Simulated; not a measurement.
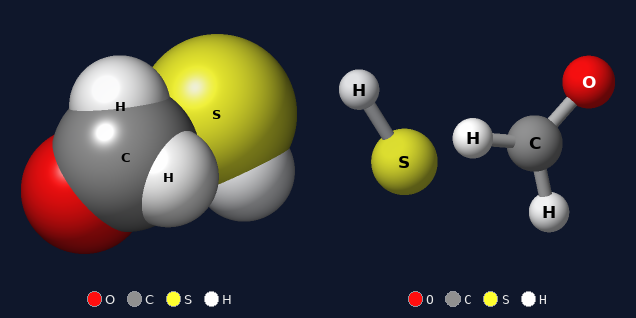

The same structure drawn twice, from different directions.

The species has charge −1 and is a spin singlet. The computed structure is the end point of a PBE0-D4/def2-TZVPD optimisation. No frequency run is at hand to confirm it as a minimum.

Q: Give the formula.

A: CH₃OS⁻, 6 atoms: 1 carbon, 3 hydrogen, 1 oxygen and 1 sulfur. Judged by distances it falls into 2 fragments: CH2O, HS.

Q: How many bonds of each kind are drawn?

A: 2 C–H, 1 C–O, 1 S–H. Sticks follow a distance rule.

Q: How many sets of symmetry-equivalent atoms are there?

A: 6: 1 O, 1 C, 1 S, 1 H, 1 H, 1 H.

Q: Which point group does it belong to?

A: C1.

Timing: the PBE0-D4/def2-TZVPD run behind this (6 atoms in its input) took 31 s (wall time) on 2 threads of Arm Neoverse V2. The host was shared, so the time is rough. The program was a development build.
